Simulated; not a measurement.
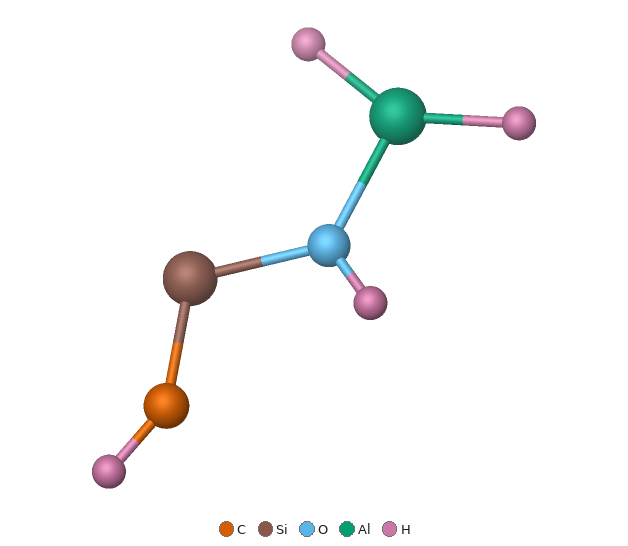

The species has charge +1 and is a spin singlet. The computed structure is the end point of a PBE0-D4/def2-TZVP optimisation. No frequency run is at hand to confirm it as a minimum. Method: RKS PBE0-D4/def2-TZVPP.

Predict the main results.

The species is CH4AlOSi(+).
- HOMO energy (Kohn–Sham orbital): −11.69 eV
- LUMO energy (Kohn–Sham orbital): −9.02 eV
- HOMO–LUMO gap: 2.67 eV
- dispersion correction: −12.1 kJ/mol

Timing: the PBE0-D4/def2-TZVPP run behind this (8 atoms in its input) needed 2.9 s of wall time on 2 threads of Intel Xeon 6975P-C. The host was shared, so the time is rough. The program was a development build.
